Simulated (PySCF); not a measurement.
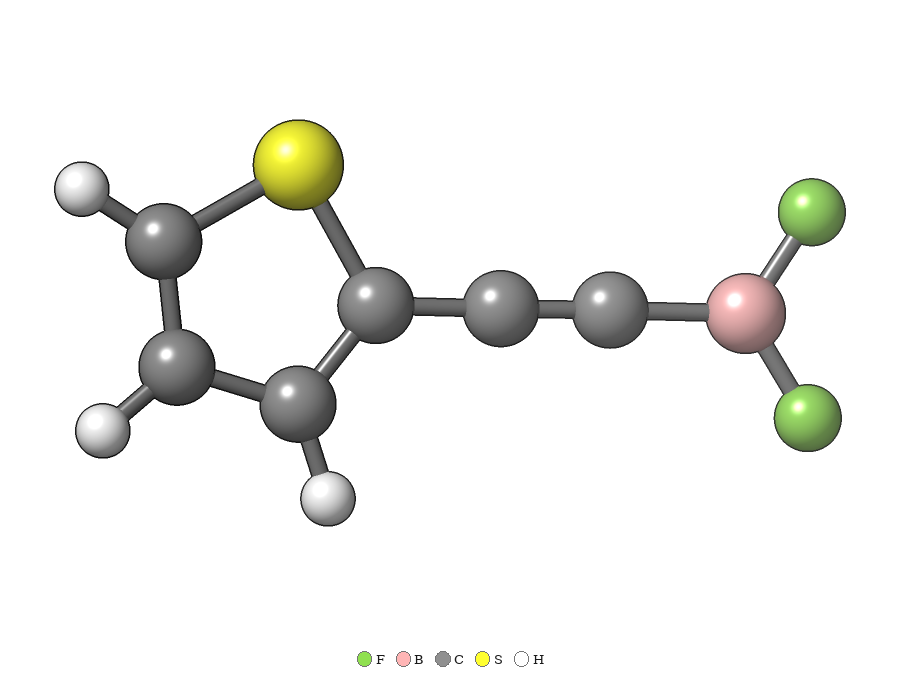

The computed structure is the end point of a GFN2-xTB optimisation. No frequency run is at hand to confirm it as a minimum. Level of theory: B3LYP/def2-SVPD, gas phase (PySCF 2.14.0). Excitations: vertical, linear response.

Computed properties:

The species is C6H3BF2S (`FB(F)C#Cc1cccs1`).
- dipole moment: 4.43 D
- HOMO energy (Kohn–Sham orbital): −6.95 eV
- LUMO energy (Kohn–Sham orbital): −2.39 eV
- HOMO–LUMO gap: 4.56 eV
- mean static polarisability: 111.3 bohr³
- lowest vertical singlet excitation: 4.30 eV
- its oscillator strength: 0.422

The geometry is semi-empirical. Around B such bond lengths and angles can be off by a tenth of an ångström or more and by several degrees, and values that hang on the shape move with them.

The TDDFT B3LYP/def2-SVPD run behind this (13 atoms in its input) took 40 s (wall time) on one thread of Arm Neoverse V2, with a peak memory of 0.94 GiB. The host was shared with other jobs.
